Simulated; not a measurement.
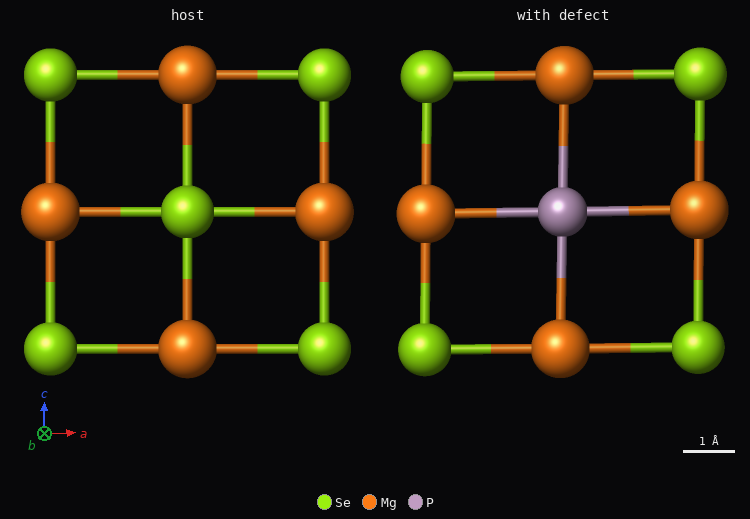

Left: perfect MgSe. Right: the same region with one point defect, after relaxing the atoms in a supercell of 64 sites. The picture is a ball-and-stick view of the atoms within 5.4 Å of one point, in a slice 5.0 Å thick across the line of sight, seen along the b axis.

These are results of DFT, PBEsol, PAW, plane waves, not measurements. Settings: plane-wave cutoff 420 eV; k-point mesh 1 × 1 × 1; mesh shifted by (0.25, 0.25, 0.25); collinear spin. Fermi-Dirac smearing of 0.01 eV. A uniform background neutralises the charged cell. The axes drawn are those of the host's conventional cell.

Which defect is it?

A selenium atom is replaced by phosphorus.

The charge state of the cell is +1.

How does the lattice respond?

In the host the Se atom has 6 Mg at 2.72 Å; the P atom ends with 6 Mg at 2.72 Å. Of the host's atoms, a magnesium atom moves furthest from its site, by 0.07 Å. The cell's net moment is 2.00 μB.

Limits of the set-up: the cell is charged, on a uniform background, and energies carry no finite-size correction.

Time and hardware: the PBEsol relaxation behind this (64 atoms in its input) took 9.1 s of wall time on one NVIDIA GB300 GPU, with 8 threads of Arm Neoverse V2. The machine was shared, so the time is rough. The program was a development build.
